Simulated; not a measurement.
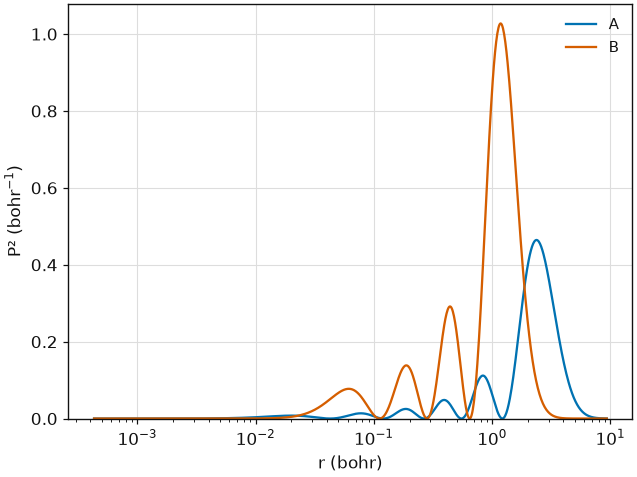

The neutral tennessine atom in the configuration [Rn] 5f14 6d10 7s2 7p5. Level of theory: scalar-relativistic Kohn-Sham, r2SCAN, spin-unpolarised, spherical densities, finite nucleus. Computed with the in-house radial solver.

The plot shows the radial probability densities P² of 6d and 7p.

Which curve belongs to which orbital?

Answer. A is 7p; B is 6d. 6d: outer maximum at 1.18 bohr, ⟨r⟩ = 1.35 bohr, 3 nodes, eigenvalue −32.1 eV; 7p: outer maximum at 2.37 bohr, ⟨r⟩ = 2.84 bohr, 5 nodes, eigenvalue −6.39 eV.

Run time: the run behind this took 0.23 s on one thread (processor not recorded).
